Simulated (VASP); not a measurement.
# TlBi2: structure and properties in VASP, part 2 of 5

What structure does TlBi2 take at this level, and what are its properties? The start is a computed cell from the Materials Project.

VASP 6.6.1; rev-vdW-DF2; plane waves and PAW (Tl_d, Bi_d).

Still holding for the runs below: This run has no spin polarisation. Its electron count is odd, so without a moment it is a metal by construction. The k-mesh is coarse for a metal.

So far. Step 2 (Full relaxation (rev-vdW-DF2)): It ends with forces that vanish by symmetry and a pressure of 0.00 GPa. Step 3 (Second relaxation): It ends with forces that vanish by symmetry and a pressure of -0.02 GPa. The volume moved by under 0.01 %: the run met its threshold at the first step.

### Step 4. Single point with fields (rev-vdW-DF2)

The relaxed cell gets a fresh self-consistent run, on a basis set for its own volume, to fix the density and to check the remaining stress.

The input, INCAR:

```
SYSTEM = TlBi2
PREC = Accurate
ENCUT = 400
EDIFF = 1E-06
NELM = 100
ISMEAR = 1
SIGMA = 0.2
LREAL = .FALSE.
ALGO = Normal
GGA = MK
AGGAC = 0
LUSE_VDW = .TRUE.
PARAM1 = 0.1234
PARAM2 = 0.711357
ZAB_VDW = -1.8867
LASPH = .TRUE.
NBANDS = 27
LORBIT = 11
LWAVE = .FALSE.
LCHARG = .TRUE.
ISIF = 2
LELF = .TRUE.
LVHAR = .TRUE.
```

The input, POSCAR:

```
TlBi2
1.0
    5.7330791134      0.0000000000      0.0000000000
   -2.8665395567      4.9649921541      0.0000000000
    0.0000000000      0.0000000000      3.3283392157
Tl Bi
1 2
Direct
    0.0000000000      0.0000000000      0.0000000000
    0.6666666700      0.3333333300      0.5000000000
    0.3333333300      0.6666666700      0.5000000000
```

The input, KPOINTS:

```
Automatic mesh
0
Gamma
5 5 7
0 0 0
```

Potentials, in the order of the species: Tl_d and Bi_d (PBE family, release 64).

Command:

```bash
$ mpirun -np 2 vasp_std
```

What it wrote:

```text
[banner, memory and clock lines left out]
running    2 mpi-ranks, on    1 nodes
 distrk:  each k-point on    2 cores,    1 groups
 distr:  one band on    1 cores,    2 groups

 POSCAR found type information on POSCAR TlBi
 POSCAR found :  2 types and       3 ions
 [... a notice as in an earlier step ...]

 [... a notice as in an earlier step ...]

 LDA part: xc-table for (Slater+PW92), standard interpolation
|                                                                             |
|           W    W    AA    RRRRR   N    N  II  N    N   GGGG   !!!           |
|           W    W   A  A   R    R  NN   N  II  NN   N  G    G  !!!           |
|           W    W  A    A  R    R  N N  N  II  N N  N  G       !!!           |
|           W WW W  AAAAAA  RRRRR   N  N N  II  N  N N  G  GGG   !            |
|           WW  WW  A    A  R   R   N   NN  II  N   NN  G    G                |
|           W    W  A    A  R    R  N    N  II  N    N   GGGG   !!!           |
|                                                                             |
|     The number of bands has been changed from the values supplied in        |
|     The orbitals not found in the WAVECAR file will be initialized with     |
|     random numbers, which is usually adequate. For correlated               |
|     calculations, however, you should redo the groundstate calculation.     |
|     I found NBANDS = 27. Now, NBANDS = 28.                                  |
|                                                                             |

 POSCAR, INCAR and KPOINTS ok, starting setup
 FFT: planning ... GRIDC
 FFT: planning ... GRID_SOFT
 FFT: planning ... GRID
 WAVECAR not read
 entering main loop
       N       E                     dE             d eps       ncg     rms          rms(c)
DAV:   1     0.401797665193E+03    0.40180E+03   -0.19617E+04  1120   0.145E+03
DAV:   2     0.328779581025E+02   -0.36892E+03   -0.36195E+03  1144   0.429E+02
DAV:   3    -0.372871496616E+00   -0.33251E+02   -0.32799E+02  1300   0.145E+02
DAV:   4    -0.150963149136E+01   -0.11368E+01   -0.11347E+01  1300   0.276E+01
DAV:   5    -0.156078295340E+01   -0.51151E-01   -0.51149E-01  1544   0.543E+00    0.209E+00
DAV:   6    -0.153898812773E+01    0.21795E-01   -0.53949E-02  1288   0.202E+00    0.144E+00
DAV:   7    -0.153525252356E+01    0.37356E-02   -0.25254E-02  1232   0.138E+00    0.442E-01
DAV:   8    -0.153511196724E+01    0.14056E-03   -0.29014E-03  1256   0.404E-01    0.373E-02
DAV:   9    -0.153512653425E+01   -0.14567E-04   -0.13958E-04  1540   0.715E-02    0.169E-02
DAV:  10    -0.153513118862E+01   -0.46544E-05   -0.18220E-05  1280   0.421E-02    0.287E-03
DAV:  11    -0.153513086777E+01    0.32085E-06   -0.10803E-06   720   0.114E-02
   1 F= -.15351309E+01 E0= -.15334439E+01  d E =-.506100E-02
```

Elapsed: 19 s, on 2 MPI ranks of Intel Xeon 6975P-C (Granite Rapids), shared host; peak memory 0.61 GiB; 37 s of CPU time.

Parts of OUTCAR (step 4):

```text
The static configuration has the point symmetry D_6h.

 Found     20 irreducible k-points:

   k-points           NKPTS =     20   k-points in BZ     NKDIM =     20   number of bands    NBANDS=     28

   NELECT =      43.0000    total number of electrons

 E-fermi :   6.7884

 k-point     1 :       0.0000    0.0000    0.0000
  band No.  band energies     occupation
    ...
     18       0.7634      2.00000
     19       3.7618      2.00000
     20       3.7618      2.00000
     21       5.0216      2.00000
     22       5.0216      2.00000
     23       9.5202     -0.00000
     24      12.5248      0.00000
     25      13.2300      0.00000
     26      13.2300      0.00000
     27      13.9810      0.00000
    ...

 k-point     2 :       0.2000    0.0000    0.0000
  band No.  band energies     occupation
    ...
     18       0.3251      2.00000
     19       3.1090      2.00000
     20       3.8824      2.00000
     21       6.1331      2.00004
     22       6.6449      1.93153
     23       9.7560     -0.00000
     24      11.1054      0.00000
     25      12.1853      0.00000
     26      12.4429      0.00000
     27      14.1543      0.00000
    ...

Total vdW correction in eV:      6.9139144

  Total       -0.0046629     -0.0046629     -0.0227069      0.0000000      0.0000000      0.0000000
  in kB       -0.0788560     -0.0788560     -0.3840031      0.0000000      0.0000000      0.0000000
  external PRESSURE =      -0.1805717 kB  Pullay stress =       0.0000000 kB

 POSITION                                       TOTAL-FORCE (eV/Angst)
 -----------------------------------------------------------------------------------
      0.00000      0.00000      0.00000         0.000000      0.000000     -0.000000
      2.86654      1.65500      1.66417         0.000000     -0.000000     -0.000000
     -0.00000      3.30999      1.66417        -0.000000      0.000000      0.000000
 -----------------------------------------------------------------------------------
    total drift:                                0.000000     -0.000000      0.000000

  FREE ENERGIE OF THE ION-ELECTRON SYSTEM (eV)
  ---------------------------------------------------
  free  energy   TOTEN  =        -1.5351308678 eV

  energy  without entropy=       -1.5300698699  energy(sigma->0) =       -1.53344387

Total vdW correction in eV:      6.9139159

[... 8 parts as in an earlier step ...]

[... 5 further parts left out ...]
```

This step gave:

```yaml
scf_cycles: 11
bands: 28
pressure: -0.01806 GPa
```

Valence electrons inside each PAW sphere by angular momentum. Sphere charges, by row:

```
atom  s (e)  p (e)  d (e)  tot (e)
 Tl1  1.224  0.324  9.641    11.19
 Bi2  1.539  1.308  9.911    12.76
 Bi3  1.539  1.308  9.911    12.76
```

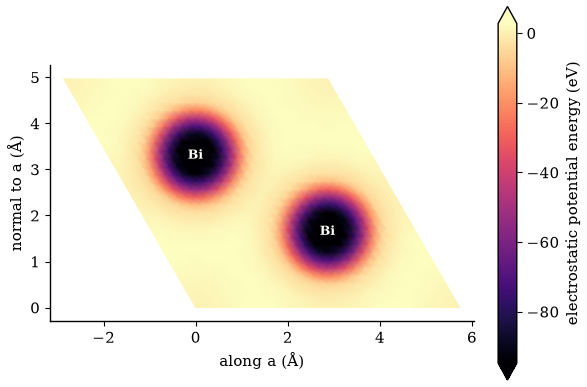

Electrostatic potential energy in the ab plane at fractional z = 0.500, with atoms of Bi within 0.2 Å of it. With pseudopotentials it is smooth inside the atoms' cores, unlike the true potential.

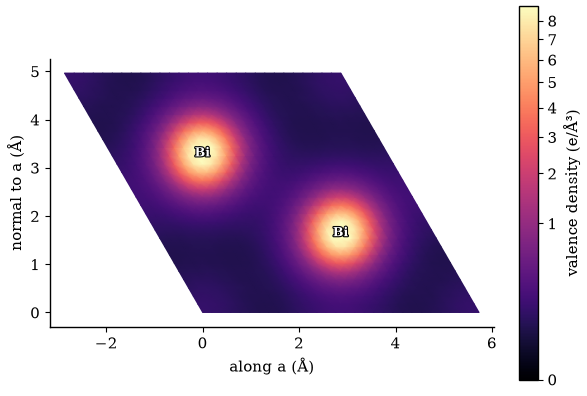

Valence density in the ab plane at fractional z = 0.500, with atoms of Bi within 0.2 Å of it. It is the smooth field of the valence electrons, not physical close to the nuclei. The colour scale is stretched toward low values.

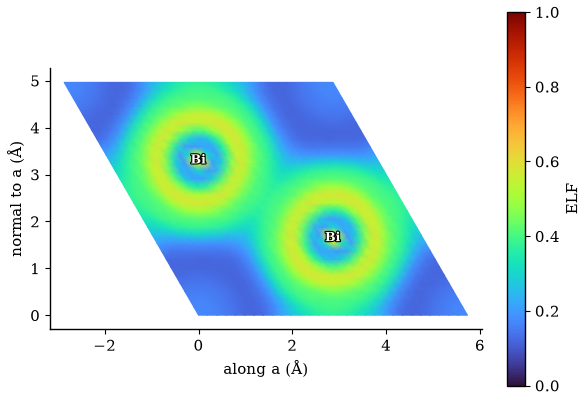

ELF in the ab plane at fractional z = 0.500, with atoms of Bi within 0.2 Å of it. It is the smooth field of the valence electrons, not physical close to the nuclei.

In this run the pressure is -0.02 GPa, small enough to go on.

### Step 5. Band structure (rev-vdW-DF2)

The mesh alone shows little of the dispersion and can miss band extrema, so KPOINTS_OPT adds a path through the symmetry points after the self-consistent cycle.

Changes to INCAR since step 4:

```diff
@@ -16,8 +16,6 @@
 LASPH = .TRUE.
-NBANDS = 27
+NBANDS = 34
 LORBIT = 11
 LWAVE = .FALSE.
-LCHARG = .TRUE.
-ISIF = 2
-LELF = .TRUE.
-LVHAR = .TRUE.
+LCHARG = .FALSE.
+KPAR = 2
```

POSCAR is that of step 4.

KPOINTS is that of step 4.

The input, KPOINTS_OPT:

```
Line mode
16
Line-mode
Reciprocal
  0.00000000   0.00000000   0.00000000 GAMMA
  0.50000000   0.00000000   0.00000000 M

  0.50000000   0.00000000   0.00000000 M
  0.33333333   0.33333333   0.00000000 K

  0.33333333   0.33333333   0.00000000 K
  0.00000000   0.00000000   0.00000000 GAMMA

  0.00000000   0.00000000   0.00000000 GAMMA
  0.00000000   0.00000000   0.50000000 A

  0.00000000   0.00000000   0.50000000 A
  0.50000000   0.00000000   0.50000000 L

  0.50000000   0.00000000   0.50000000 L
  0.33333333   0.33333333   0.50000000 H

  0.33333333   0.33333333   0.50000000 H
  0.00000000   0.00000000   0.50000000 A

  0.50000000   0.00000000   0.50000000 L
  0.50000000   0.00000000   0.00000000 M

  0.33333333   0.33333333   0.00000000 K
  0.33333333   0.33333333   0.50000000 H
```

Command:

```bash
$ mpirun -np 2 vasp_std
```

What it wrote:

```text
[... set-up lines as in an earlier step ...]
 entering main loop
       N       E                     dE             d eps       ncg     rms          rms(c)
DAV:   1     0.406592104398E+03    0.40659E+03   -0.18527E+04  1376   0.120E+03
DAV:   2     0.351626622319E+02   -0.37143E+03   -0.35888E+03  1392   0.374E+02
DAV:   3    -0.247564952268E+00   -0.35410E+02   -0.34998E+02  1606   0.125E+02
DAV:   4    -0.151049384211E+01   -0.12629E+01   -0.12616E+01  1688   0.247E+01
DAV:   5    -0.156080470403E+01   -0.50311E-01   -0.50308E-01  1958   0.460E+00    0.209E+00
DAV:   6    -0.153904554318E+01    0.21759E-01   -0.43259E-02  1674   0.165E+00    0.144E+00
DAV:   7    -0.153524895409E+01    0.37966E-02   -0.20485E-02  1652   0.114E+00    0.440E-01
DAV:   8    -0.153511101378E+01    0.13794E-03   -0.25145E-03  1494   0.340E-01    0.350E-02
DAV:   9    -0.153512583703E+01   -0.14823E-04   -0.12236E-04  2028   0.642E-02    0.173E-02
DAV:  10    -0.153513123912E+01   -0.54021E-05   -0.17458E-05  1624   0.350E-02    0.323E-03
DAV:  11    -0.153513083799E+01    0.40113E-06   -0.95603E-07   942   0.942E-03
   1 F= -.15351308E+01 E0= -.15334439E+01  d E =-.506086E-02
 Start KPOINTS_OPT (optional k-point list driver)
k-point batch [1-20\144]
       N       E                     dE             ncg
DAV:   1     0.104953611988E+04   -0.60780E+04     1360
DAV:   2    -0.626714383504E+04   -0.73167E+04     1394
DAV:   3    -0.696441141102E+04   -0.69727E+03     1678
DAV:   4    -0.698780458928E+04   -0.23393E+02     1648
DAV:   5    -0.698899308462E+04   -0.11885E+01     2104
DAV:   6    -0.698900963824E+04   -0.16554E-01     1798
DAV:   7    -0.698901016462E+04   -0.52638E-03     2128
DAV:   8    -0.698901017092E+04   -0.62980E-05     1586
DAV:   9    -0.698901017114E+04   -0.21875E-06     1192
[...]
k-point batch [141-144\144]
       N       E                     dE             ncg
DAV:   1     0.135784344881E+05   -0.51675E+04      272
DAV:   2     0.120933485315E+05   -0.14851E+04      280
DAV:   3     0.119579454965E+05   -0.13540E+03      312
DAV:   4     0.119531312006E+05   -0.48143E+01      348
DAV:   5     0.119529685505E+05   -0.16265E+00      398
DAV:   6     0.119529665425E+05   -0.20080E-02      372
DAV:   7     0.119529664945E+05   -0.48043E-04      386
DAV:   8     0.119529664937E+05   -0.76499E-06      304
```

Run time: 70 s. Hardware: 2 MPI ranks; peak memory 0.85 GiB; 2.3 min of CPU time.

OUTCAR, selected parts (step 5):

```text
   k-points           NKPTS =     20   k-points in BZ     NKDIM =     20   number of bands    NBANDS=     34

   NELECT =      43.0000    total number of electrons

 E-fermi :   6.7884

 k-point     2 :       0.2000    0.0000    0.0000
  band No.  band energies     occupation
    ...
     18       0.3251      2.00000
     19       3.1090      2.00000
     20       3.8824      2.00000
     21       6.1332      2.00004
     22       6.6449      1.93153
     23       9.7560     -0.00000
     24      11.1054      0.00000
     25      12.1853      0.00000
     26      12.4429      0.00000
     27      14.1543      0.00000
    ...

Total vdW correction in eV:      6.9139150

  Total       -0.0055152     -0.0055152     -0.0241939      0.0000000      0.0000000      0.0000000
  in kB       -0.0932685     -0.0932685     -0.4091496      0.0000000      0.0000000      0.0000000
  external PRESSURE =      -0.1985622 kB  Pullay stress =       0.0000000 kB

 POSITION                                       TOTAL-FORCE (eV/Angst)
 -----------------------------------------------------------------------------------
      0.00000      0.00000      0.00000         0.000000      0.000000      0.000000
      2.86654      1.65500      1.66417         0.000000     -0.000000      0.000000
     -0.00000      3.30999      1.66417        -0.000000      0.000000      0.000000
 -----------------------------------------------------------------------------------
    total drift:                                0.000000     -0.000000      0.000000

  FREE ENERGIE OF THE ION-ELECTRON SYSTEM (eV)
  ---------------------------------------------------
  free  energy   TOTEN  =        -1.5351308380 eV

  energy  without entropy=       -1.5300699787  energy(sigma->0) =       -1.53344388

Total vdW correction in eV:      6.9139146

[... 10 parts as in an earlier step ...]

[... 6 further parts left out ...]
```

Spin-orbit coupling is off here; with elements this heavy it splits and shifts levels by tenths of an eV or more.

Numbers from this step:

```yaml
bands: 34
pressure: -0.01986 GPa
```

Electronic bands along the path, in eV, zero at the Fermi level; # counts the bands kept:

```
    point     #3     #4     #5     #6     #7    #8    #9   #10
        Γ  -3.03  -3.03  -1.77  -1.77   2.73  5.74  6.44  6.44
        M  -4.29  -0.48  -0.04   1.86   3.01  3.41  3.76  4.46
        K  -2.00  -1.80  -1.80   2.88   4.15  4.15  4.25  4.25
        Γ  -3.03  -3.03  -1.77  -1.77   2.73  5.74  6.44  6.44
        A  -2.01  -1.82  -1.46  -1.46  -0.18  1.68  1.68  2.25
        L  -4.07  -2.46  -2.39  -1.96   1.53  2.38  2.43  3.48
        H  -3.58  -3.58  -3.39   0.72   0.72  1.40  3.32  3.32
        A  -2.01  -1.82  -1.46  -1.46  -0.18  1.68  1.68  2.25
jump to L  -4.07  -2.46  -2.39  -1.96   1.53  2.38  2.43  3.48
        M  -4.29  -0.48  -0.04   1.86   3.01  3.41  3.76  4.46
jump to K  -2.00  -1.80  -1.80   2.88   4.15  4.15  4.25  4.25
        H  -3.58  -3.58  -3.39   0.72   0.72  1.40  3.32  3.32
```

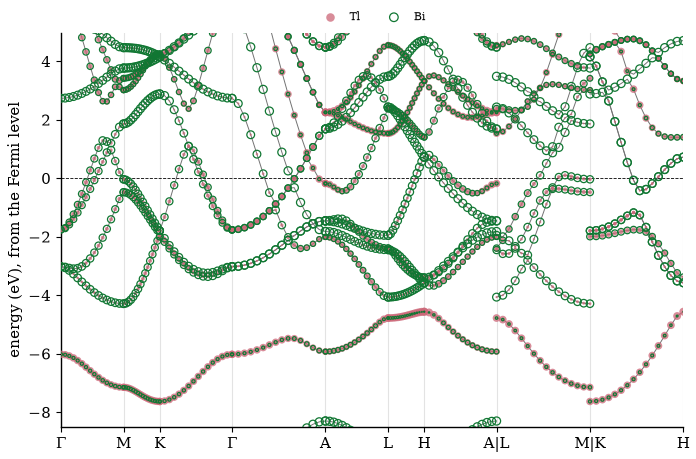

Electronic bands along the path; dots are coloured as in the legend, and their area grows with the weight.

There is no gap at this level.

### Step 6. Density of states (rev-vdW-DF2)

Here the states are counted by energy and projected on the atoms. The mesh is finer than in the run before.

Changes to INCAR since step 5:

```diff
@@ -5,3 +5,3 @@
 NELM = 100
-ISMEAR = 1
+ISMEAR = -5
 SIGMA = 0.2
@@ -21 +21,2 @@
 KPAR = 2
+NEDOS = 2001
```

POSCAR is that of step 5.

The input, KPOINTS:

```
Automatic mesh
0
Gamma
7 7 10
0 0 0
```

Command:

```bash
$ mpirun -np 2 vasp_std
```

What it wrote:

```text
[... set-up lines as in an earlier step ...]
 entering main loop
       N       E                     dE             d eps       ncg     rms          rms(c)
DAV:   1     0.403831367382E+03    0.40383E+03   -0.18823E+04  3296   0.122E+03
DAV:   2     0.346543399983E+02   -0.36918E+03   -0.35744E+03  3338   0.370E+02
DAV:   3    -0.212913608878E+00   -0.34867E+02   -0.34461E+02  3912   0.125E+02
DAV:   4    -0.144583233720E+01   -0.12329E+01   -0.12324E+01  3998   0.245E+01
DAV:   5    -0.150153575871E+01   -0.55703E-01   -0.55794E-01  4758   0.483E+00    0.207E+00
DAV:   6    -0.147374087352E+01    0.27795E-01   -0.53370E-02  3912   0.176E+00    0.146E+00
DAV:   7    -0.147088695925E+01    0.28539E-02   -0.26817E-02  3904   0.116E+00    0.568E-01
DAV:   8    -0.147011979824E+01    0.76716E-03   -0.13062E-02  3776   0.481E-01    0.858E-02
DAV:   9    -0.147013060479E+01   -0.10807E-04   -0.78808E-04  4112   0.175E-01    0.530E-02
DAV:  10    -0.147033574241E+01   -0.20514E-03   -0.32306E-04  3914   0.119E-01    0.142E-02
DAV:  11    -0.147034984182E+01   -0.14099E-04   -0.59585E-05  3774   0.392E-02    0.125E-02
DAV:  12    -0.147041059592E+01   -0.60754E-04   -0.19866E-04  3408   0.213E-02    0.619E-02
DAV:  13    -0.147034757950E+01    0.63016E-04   -0.47422E-04  3100   0.185E-02    0.600E-03
DAV:  14    -0.147033615397E+01    0.11426E-04   -0.20195E-06  3134   0.970E-03    0.591E-03
DAV:  15    -0.147033397518E+01    0.21788E-05   -0.24258E-07  1860   0.362E-03    0.606E-03
DAV:  16    -0.147033956828E+01   -0.55931E-05   -0.11516E-07  1814   0.289E-03    0.549E-03
DAV:  17    -0.147034772822E+01   -0.81599E-05   -0.18183E-07  1822   0.235E-03    0.436E-03
DAV:  18    -0.147035668581E+01   -0.89576E-05   -0.23329E-07  1852   0.254E-03    0.325E-03
DAV:  19    -0.147036270358E+01   -0.60178E-05   -0.15251E-07  1806   0.189E-03    0.249E-03
DAV:  20    -0.147036259838E+01    0.10520E-06   -0.29687E-08  1784   0.120E-03
   1 F= -.14703626E+01 E0= -.14703626E+01  d E =0.000000E+00
 -----------------------------------------------------------------------------
|                                                                             |
|           W    W    AA    RRRRR   N    N  II  N    N   GGGG   !!!           |
|           W    W   A  A   R    R  NN   N  II  NN   N  G    G  !!!           |
|           W    W  A    A  R    R  N N  N  II  N N  N  G       !!!           |
|           W WW W  AAAAAA  RRRRR   N  N N  II  N  N N  G  GGG   !            |
|           WW  WW  A    A  R   R   N   NN  II  N   NN  G    G                |
|           W    W  A    A  R    R  N    N  II  N    N   GGGG   !!!           |
|                                                                             |
|     Tetrahedron method does not include variations of the Fermi             |
|     occupations, so forces and stress will be inaccurate. We suggest        |
|     using a different smearing scheme ISMEAR = 1 or 2 for metals in         |
|     relaxations.                                                            |
|                                                                             |
 -----------------------------------------------------------------------------
```

Wall time 80 s (2 MPI ranks); peak memory 0.93 GiB; 2.6 min of CPU time.

Parts of OUTCAR (step 6):

```text
   k-points           NKPTS =     48   k-points in BZ     NKDIM =     48   number of bands    NBANDS=     34

   NELECT =      43.0000    total number of electrons

 E-fermi :   6.9377

 k-point     1 :       0.0000    0.0000    0.0000
  band No.  band energies     occupation
    ...
     18       0.7032      2.00000
     19       3.7769      2.00000
     20       3.7769      2.00000
     21       5.0061      2.00000
     22       5.0061      2.00000
     23       9.5561      0.00000
     24      12.5893      0.00000
     25      13.2250      0.00000
     26      13.2250      0.00000
     27      14.0127      0.00000
    ...

Total vdW correction in eV:      6.9151985

  Total       -0.3634514     -0.3634514      1.0527137      0.0000000      0.0000000      0.0000000
  in kB       -6.1464279     -6.1464279     17.8027372      0.0000000      0.0000000      0.0000000
  external PRESSURE =       1.8366271 kB  Pullay stress =       0.0000000 kB

 POSITION                                       TOTAL-FORCE (eV/Angst)
 -----------------------------------------------------------------------------------
      0.00000      0.00000      0.00000         0.000000     -0.000000     -0.000000
      2.86654      1.65500      1.66417         0.000000     -0.000000      0.000000
     -0.00000      3.30999      1.66417        -0.000000      0.000000     -0.000000
 -----------------------------------------------------------------------------------
    total drift:                                0.000000     -0.000000      0.000000

  FREE ENERGIE OF THE ION-ELECTRON SYSTEM (eV)
  ---------------------------------------------------
  free  energy   TOTEN  =        -1.4703625984 eV

  energy  without entropy=       -1.4703625984  energy(sigma->0) =       -1.47036260

Total vdW correction in eV:      6.9150974

[... 6 parts as in an earlier step ...]

[... 10 further parts left out ...]
```

With tetrahedra the forces and stress of a metal are not exact derivatives of the energy.

Numbers from this step:

| Quantity | Value |
| --- | --- |
| SCF cycles | 20 |
| irreducible k-points | 48 |
| free energy (TOTEN) | -1.470 eV |
| Fermi energy | 6.938 eV |
| pressure | 0.1837 GPa |
| DOS at the Fermi level | 1.506 states/eV/cell |

The density of states has structure finer than the step of the table below, so its rows give means over 1 eV, whole bins alone (the curve runs from -12.0 to 7.74 eV). Peaks (eV: height): total -11.6: 21.7, -11.5: 73.4; Tl d -11.6: 19.7, -11.5: 69.8.

States under -12.0 eV and over 7.7 eV are left out; flat bands give spikes narrower than the energy grid, so sums over such rows miss the true count of states. Density of states against energy, zero at the Fermi level; means over each step; values in states/eV/cell:

```
energy (eV)   total     Tl d
        -11    6.71     5.39
        -10    1.29   0.0843
         -9   0.386  0.00353
         -8  0.0747   8.0e-4
         -7   0.791  0.00666
         -6   0.906  0.00599
         -5   0.232  0.00260
         -4   0.677  0.00307
         -3    2.04   0.0137
         -2    2.00   0.0133
         -1    1.58   0.0130
          0    1.58   0.0140
          1    1.65   0.0164
          2    1.99   0.0177
          3    2.48   0.0213
          4    2.45   0.0195
          5   0.961   0.0124
          6    1.26   0.0245
          7    1.17   0.0322
```

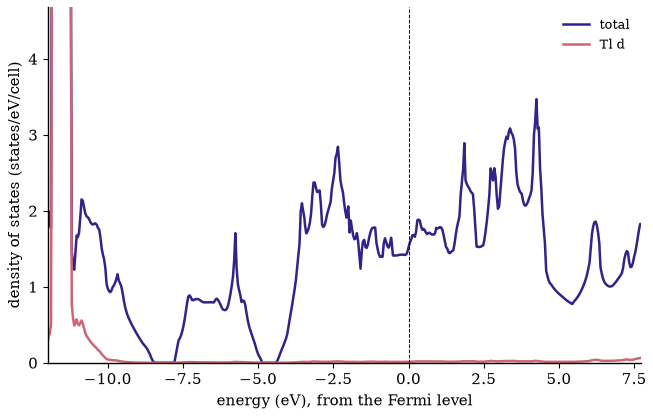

Density of states against energy. The peaks of deep states run off the scale.

The finer mesh and the other smearing move the Fermi level by +0.15 eV from the 5×5×7 run, one measure of the sampling error in the zero of the bands above.

[end of part 2 of 5]

[Lines on the potential files, build, host, timing and source positions are cut from VASP's logs without a mark.]

[Logs are printed without paths, hosts, clocks, repeated set-up lines and the standing remarks that a program may print on its own settings, such as how far it seeks lower states.]

[Hosts, paths, dates, database ids (printed as entryN), source tags and the programs' standing remarks are cut or masked in the printed files.]

[A measured line is paired with the nearest computed mode of its activity, which favours agreement.]

[In band tables of VASP the shares of atoms and orbitals are scaled to a sum of 1 inside the atoms' spheres.]
